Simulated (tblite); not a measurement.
# Run report: C₂H₉NSn, saddle-point search

C₂H₉NSn (SnH2Me(NHMe)), SMILES [H][Sn]([H])([CH3])[NH]C, computed with GFN2-xTB saddle search (eigenvector following) and harmonic vibrations, gas phase (tblite 0.8.0).

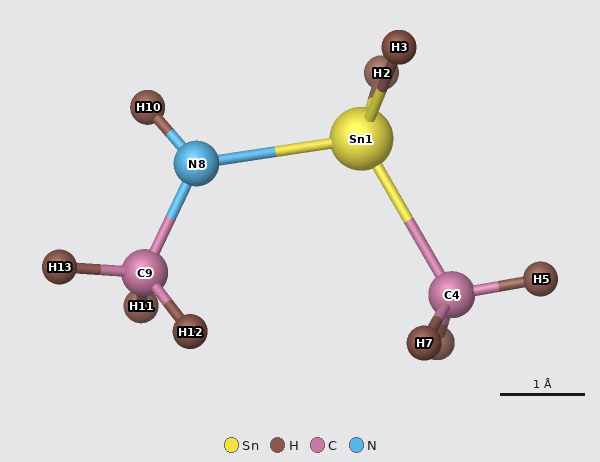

Fig. 1: The input geometry (ball-and-stick view, seen on its broad side; atoms are numbered from 1 in the order of the input). Sticks mark near contacts. Bond lengths as drawn: C–H 1.08 to 1.09 Å, C–N 1.45 Å, C–Sn 2.16 Å, H–N 1.01 Å, H–Sn 1.67 to 1.70 Å and N–Sn 2.04 Å.

Input file:
```
{"job": {"xc": "GFN2-xTB", "basis": "xTB", "kind": "saddle"}, "charge": 0, "multiplicity": 1}
Sn     1.125647     0.679604    -0.109371
H      2.279710     0.749532     1.134490
H      1.920555     1.154800    -1.503825
C     -0.612319     1.877872     0.354262
H     -0.369441     2.931383     0.283172
H     -0.953909     1.667200     1.362789
H     -1.412653     1.652967    -0.342141
N      0.578080    -1.236162    -0.547392
C     -0.705417    -1.781592    -0.147088
H      1.301446    -1.897334    -0.294195
H     -0.835452    -1.882071     0.935229
H     -1.499106    -1.146095    -0.532372
H     -0.817141    -2.770103    -0.593558
```

The first line tells a small driver script what to run in tblite; the rest is the geometry in Å.

Run on 1 CPU thread, shared host.

Run as:
```bash
OMP_NUM_THREADS=1 python <driver script> task.json out
```

The program's output:
```
step      E/eV     max force
  0    -376.40055   0.0245
  1    -376.40121   0.0656
  2    -376.40136   0.0239
  3    -376.40171   0.0295
  4    -376.40057   0.0699
  5    -376.40152   0.0236
  6    -376.40103   0.0157
  7    -376.39989   0.0324
  8    -376.39858   0.0542
  9    -376.39808   0.0644
 10    -376.39743   0.0620
 11    -376.39714   0.0366
 12    -376.39720   0.0145
 13    -376.39721   0.0030
lowest wavenumbers (cm-1): -92.9 82.7 105.5 158.1 247.8 323.5
```

Trajectory as extended XYZ (Å, eV, eV/Å), 12 frames, from step=0 to step=13:
```
13
Properties=species:S:1:pos:R:3:forces:R:3 step=0 energy=-376.40055
Sn    1.1256    0.6796   -0.1094    0.0060  -0.0060   0.0090
H     2.2797    0.7495    1.1345    0.0090   0.0130   0.0060
H     1.9206    1.1548   -1.5038   -0.0030   0.0040   0.0110
C    -0.6123    1.8779    0.3543    0.0040  -0.0040  -0.0110
H    -0.3694    2.9314    0.2832   -0.0130  -0.0020  -0.0040
H    -0.9539    1.6672    1.3628   -0.0020  -0.0090  -0.0190
H    -1.4127    1.6530   -0.3421    0.0060   0.0140  -0.0020
N     0.5781   -1.2362   -0.5474    0.0040  -0.0040   0.0040
C    -0.7054   -1.7816   -0.1471   -0.0030  -0.0020   0.0070
H     1.3014   -1.8973   -0.2942    0.0100  -0.0040  -0.0180
H    -0.8355   -1.8821    0.9352    0.0040  -0.0220   0.0100
H    -1.4991   -1.1461   -0.5324   -0.0050   0.0130   0.0190
H    -0.8171   -2.7701   -0.5936   -0.0170   0.0100  -0.0110
13
Properties=species:S:1:pos:R:3:forces:R:3 step=1 energy=-376.40121
Sn    1.1345    0.6817   -0.1187    0.0140  -0.0100   0.0040
H     2.3296    0.7917    1.0830   -0.0060   0.0020  -0.0030
H     1.8755    1.1495   -1.5460   -0.0030  -0.0020   0.0140
C    -0.6133    1.8618    0.3561   -0.0280   0.0210   0.0130
H    -0.3683    2.9186    0.3427   -0.0220  -0.0510  -0.0010
H    -0.9850    1.6018    1.3439    0.0140   0.0120  -0.0630
H    -1.3941    1.6727   -0.3743    0.0320   0.0200   0.0290
N     0.6017   -1.2499   -0.4991    0.0010  -0.0450   0.0260
C    -0.7078   -1.7708   -0.1502    0.0100  -0.0040   0.0000
H     1.3063   -1.9119   -0.1954   -0.0400   0.0370  -0.0300
H    -0.8662   -1.9070    0.9255    0.0080  -0.0020  -0.0280
H    -1.4740   -1.0985   -0.5312    0.0190  -0.0150   0.0310
H    -0.8390   -2.7396   -0.6364    0.0030   0.0370   0.0090
13
Properties=species:S:1:pos:R:3:forces:R:3 step=2 energy=-376.40136
Sn    1.1290    0.6798   -0.1114    0.0010  -0.0010   0.0050
H     2.3018    0.7690    1.1127    0.0040   0.0070   0.0070
H     1.8989    1.1525   -1.5201    0.0020   0.0020   0.0050
C    -0.6121    1.8725    0.3548    0.0080  -0.0080  -0.0120
H    -0.3677    2.9265    0.3074   -0.0030   0.0110  -0.0020
H    -0.9671    1.6423    1.3537   -0.0080  -0.0100   0.0010
H    -1.4042    1.6642   -0.3555   -0.0030   0.0040  -0.0130
N     0.5874   -1.2421   -0.5252   -0.0010   0.0110  -0.0060
C    -0.7064   -1.7788   -0.1482   -0.0040   0.0000   0.0070
H     1.3033   -1.9037   -0.2548    0.0170  -0.0130  -0.0090
H    -0.8494   -1.8962    0.9307    0.0070  -0.0180   0.0140
H    -1.4886   -1.1282   -0.5309   -0.0080   0.0150   0.0150
H    -0.8251   -2.7579   -0.6132   -0.0130   0.0010  -0.0110
13
Properties=species:S:1:pos:R:3:forces:R:3 step=3 energy=-376.40171
Sn    1.1355    0.6812   -0.1166    0.0060  -0.0040   0.0030
H     2.3300    0.7923    1.0847   -0.0040   0.0010   0.0020
H     1.8762    1.1492   -1.5431    0.0010  -0.0010   0.0080
C    -0.6131    1.8611    0.3550   -0.0100   0.0070   0.0040
H    -0.3706    2.9173    0.3375   -0.0080  -0.0180  -0.0010
H    -0.9836    1.6044    1.3428    0.0030   0.0020  -0.0270
H    -1.3941    1.6691   -0.3732    0.0120   0.0090   0.0050
N     0.6010   -1.2489   -0.4980   -0.0020  -0.0190   0.0090
C    -0.7077   -1.7703   -0.1495    0.0010  -0.0050   0.0000
H     1.3054   -1.9120   -0.1994   -0.0160   0.0160  -0.0190
H    -0.8646   -1.9113    0.9254    0.0080  -0.0060  -0.0130
H    -1.4739   -1.0959   -0.5255    0.0100  -0.0080   0.0240
H    -0.8404   -2.7362   -0.6401    0.0000   0.0250   0.0050
13
Properties=species:S:1:pos:R:3:forces:R:3 step=4 energy=-376.40057
Sn    1.1389    0.6824   -0.1239    0.0090  -0.0070   0.0000
H     2.3558    0.8104    1.0521   -0.0090  -0.0020  -0.0010
H     1.8487    1.1450   -1.5684    0.0000  -0.0030   0.0110
C    -0.6132    1.8537    0.3581   -0.0350   0.0290   0.0160
H    -0.3669    2.9103    0.3803   -0.0210  -0.0600  -0.0010
H    -1.0027    1.5644    1.3309    0.0160   0.0200  -0.0650
H    -1.3817    1.6888   -0.3915    0.0350   0.0160   0.0360
N     0.6127   -1.2556   -0.4720    0.0040  -0.0310   0.0190
C    -0.7084   -1.7651   -0.1520    0.0210   0.0060   0.0070
H     1.3065   -1.9165   -0.1436   -0.0390   0.0340  -0.0250
H    -0.8861   -1.9131    0.9186    0.0120  -0.0010  -0.0080
H    -1.4607   -1.0801   -0.5356    0.0050   0.0010   0.0160
H    -0.8430   -2.7246   -0.6530    0.0000  -0.0010  -0.0040
13
Properties=species:S:1:pos:R:3:forces:R:3 step=5 energy=-376.40152
Sn    1.1389    0.6816   -0.1181    0.0010  -0.0010   0.0020
H     2.3422    0.8007    1.0724   -0.0040   0.0000   0.0040
H     1.8666    1.1469   -1.5517    0.0030  -0.0010   0.0050
C    -0.6135    1.8552    0.3553    0.0060  -0.0030  -0.0030
H    -0.3740    2.9113    0.3480    0.0020   0.0100   0.0000
H    -0.9888    1.5894    1.3379   -0.0050  -0.0050   0.0010
H    -1.3898    1.6683   -0.3782   -0.0040   0.0020  -0.0140
N     0.6062   -1.2505   -0.4856   -0.0080  -0.0050  -0.0010
C    -0.7081   -1.7656   -0.1502   -0.0040  -0.0060  -0.0010
H     1.3049   -1.9141   -0.1771   -0.0010   0.0020  -0.0120
H    -0.8722   -1.9153    0.9223    0.0070  -0.0060  -0.0080
H    -1.4672   -1.0822   -0.5240    0.0060  -0.0090   0.0210
H    -0.8452   -2.7256   -0.6510    0.0000   0.0220   0.0060
13
Properties=species:S:1:pos:R:3:forces:R:3 step=7 energy=-376.39989
Sn    1.1373    0.6829   -0.1282    0.0040  -0.0030   0.0000
H     2.3690    0.8178    1.0291   -0.0050  -0.0020   0.0020
H     1.8259    1.1395   -1.5843    0.0030  -0.0010   0.0060
C    -0.6125    1.8554    0.3616   -0.0150   0.0130   0.0030
H    -0.3612    2.9090    0.4042   -0.0080  -0.0260  -0.0010
H    -1.0115    1.5515    1.3246    0.0050   0.0080  -0.0260
H    -1.3754    1.7089   -0.3962    0.0170   0.0070   0.0150
N     0.6195   -1.2602   -0.4524    0.0030  -0.0140   0.0080
C    -0.7073   -1.7671   -0.1561    0.0070   0.0020   0.0040
H     1.3063   -1.9161   -0.1019   -0.0200   0.0180  -0.0180
H    -0.9003   -1.9221    0.9108    0.0080  -0.0010  -0.0060
H    -1.4520   -1.0769   -0.5449    0.0040  -0.0030   0.0120
H    -0.8380   -2.7226   -0.6664   -0.0010   0.0020   0.0020
13
Properties=species:S:1:pos:R:3:forces:R:3 step=8 energy=-376.39858
Sn    1.1364    0.6831   -0.1312    0.0050  -0.0040  -0.0010
H     2.3827    0.8225    1.0084   -0.0060  -0.0010   0.0010
H     1.8044    1.1368   -1.5980    0.0010  -0.0010   0.0060
C    -0.6111    1.8558    0.3695    0.0130  -0.0080  -0.0060
H    -0.3604    2.9082    0.4090    0.0080   0.0220   0.0010
H    -1.0043    1.5539    1.3339   -0.0080  -0.0090   0.0180
H    -1.3779    1.7088   -0.3824   -0.0130  -0.0030  -0.0200
N     0.6274   -1.2652   -0.4349    0.0030  -0.0280   0.0180
C    -0.7073   -1.7677   -0.1658    0.0120   0.0060   0.0090
H     1.3054   -1.9162   -0.0580   -0.0380   0.0310  -0.0230
H    -0.9238   -1.9170    0.8979    0.0110   0.0020  -0.0210
H    -1.4424   -1.0779   -0.5741    0.0140  -0.0080   0.0140
H    -0.8291   -2.7253   -0.6746   -0.0010   0.0030   0.0050
13
Properties=species:S:1:pos:R:3:forces:R:3 step=9 energy=-376.39808
Sn    1.1347    0.6836   -0.1378    0.0020   0.0000  -0.0010
H     2.3915    0.8270    0.9884   -0.0030  -0.0010   0.0020
H     1.7869    1.1333   -1.6127    0.0020  -0.0010   0.0050
C    -0.6105    1.8563    0.3721   -0.0320   0.0290   0.0080
H    -0.3498    2.9066    0.4516   -0.0200  -0.0610  -0.0050
H    -1.0239    1.5245    1.3207    0.0150   0.0210  -0.0510
H    -1.3660    1.7414   -0.4001    0.0360   0.0090   0.0420
N     0.6306   -1.2680   -0.4245    0.0060  -0.0040   0.0000
C    -0.7059   -1.7687   -0.1657   -0.0040   0.0030   0.0020
H     1.3040   -1.9141   -0.0340   -0.0110   0.0100  -0.0090
H    -0.9338   -1.9070    0.8966    0.0050  -0.0020  -0.0070
H    -1.4368   -1.0834   -0.5888    0.0090  -0.0080   0.0100
H    -0.8211   -2.7316   -0.6659   -0.0050   0.0030   0.0040
13
Properties=species:S:1:pos:R:3:forces:R:3 step=10 energy=-376.39743
Sn    1.1339    0.6837   -0.1423    0.0040  -0.0030  -0.0010
H     2.4050    0.8301    0.9659   -0.0040   0.0000   0.0000
H     1.7650    1.1315   -1.6273    0.0000  -0.0010   0.0050
C    -0.6091    1.8555    0.3804    0.0100  -0.0070  -0.0040
H    -0.3486    2.9030    0.4644    0.0060   0.0160   0.0010
H    -1.0207    1.5202    1.3260   -0.0040  -0.0070   0.0140
H    -1.3654    1.7458   -0.3888   -0.0110  -0.0030  -0.0140
N     0.6382   -1.2728   -0.4092    0.0120  -0.0320   0.0220
C    -0.7055   -1.7679   -0.1749    0.0010   0.0080   0.0080
H     1.3019   -1.9128    0.0098   -0.0430   0.0370  -0.0250
H    -0.9570   -1.8936    0.8844    0.0090   0.0030  -0.0290
H    -1.4260   -1.0862   -0.6220    0.0240  -0.0170   0.0160
H    -0.8118   -2.7365   -0.6664   -0.0030   0.0070   0.0070
13
Properties=species:S:1:pos:R:3:forces:R:3 step=11 energy=-376.39714
Sn    1.1314    0.6833   -0.1441    0.0010  -0.0020  -0.0010
H     2.4189    0.8312    0.9420   -0.0010   0.0000  -0.0010
H     1.7366    1.1268   -1.6409   -0.0010  -0.0010   0.0020
C    -0.6059    1.8578    0.3950   -0.0140   0.0050   0.0050
H    -0.3490    2.9093    0.4464   -0.0070  -0.0160   0.0000
H    -0.9918    1.5432    1.3597    0.0070   0.0070  -0.0200
H    -1.3811    1.7245   -0.3529    0.0140   0.0040   0.0150
N     0.6471   -1.2785   -0.3867    0.0000  -0.0200   0.0140
C    -0.7044   -1.7697   -0.1942    0.0030   0.0060   0.0060
H     1.2941   -1.9090    0.0695   -0.0270   0.0210  -0.0130
H    -0.9933   -1.8794    0.8572    0.0060   0.0030  -0.0240
H    -1.4080   -1.0944   -0.6762    0.0190  -0.0120   0.0100
H    -0.7947   -2.7452   -0.6749   -0.0010   0.0060   0.0060
13
Properties=species:S:1:pos:R:3:forces:R:3 step=13 energy=-376.39721
Sn    1.1313    0.6835   -0.1466    0.0000   0.0000   0.0000
H     2.4186    0.8324    0.9396    0.0000   0.0000   0.0000
H     1.7365    1.1263   -1.6433    0.0000   0.0000   0.0000
C    -0.6064    1.8571    0.3927    0.0010  -0.0010   0.0000
H    -0.3455    2.9056    0.4676    0.0010   0.0020   0.0000
H    -1.0058    1.5263    1.3456   -0.0010  -0.0010   0.0020
H    -1.3724    1.7424   -0.3667   -0.0020  -0.0010  -0.0020
N     0.6462   -1.2781   -0.3885    0.0010   0.0000   0.0000
C    -0.7037   -1.7693   -0.1898   -0.0010   0.0000   0.0000
H     1.2942   -1.9079    0.0652    0.0000   0.0000   0.0000
H    -0.9883   -1.8772    0.8622    0.0000   0.0000   0.0000
H    -1.4086   -1.0952   -0.6699    0.0000  -0.0010   0.0000
H    -0.7960   -2.7457   -0.6680    0.0000   0.0000   0.0000
```

Summary:

- outcome: converged
- total energy: −376.3972 eV
- point group: C1
- wall time: 3.1 s
- peak memory: 0.18 GiB

Hardware used: one thread of Arm Neoverse N1. The machine was shared with other jobs.
